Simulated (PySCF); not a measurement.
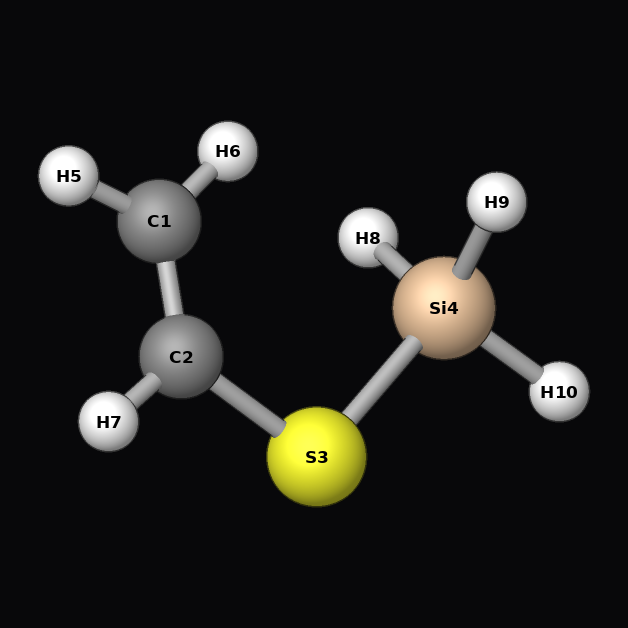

The computed structure is the end point of a PBE0-D3(BJ)/def2-SVP optimisation. No frequency run is at hand to confirm it as a minimum. Properties computed with GIAO WP04/pcSseg-2 NMR shielding, non-relativistic, gas phase (PySCF 2.14.0). Principal shieldings σ11 ≤ σ22 ≤ σ33, span Ω = σ33 − σ11, skew κ = 3(σiso − σ22)/Ω.

Give the shielding tensors of the S atoms.

```csv
atom,σ11,σ22,σ33,σiso,Ω,κ
S3,313.6,481.2,774.7,523.2,461.1,0.27
```

Shieldings and span in ppm.

The WP04/pcSseg-2 NMR shielding run behind this (10 atoms in its input) needed 19 s of wall time on one thread of Arm Neoverse V2, with a peak memory of 1 GiB. The host was shared, so the time is rough.
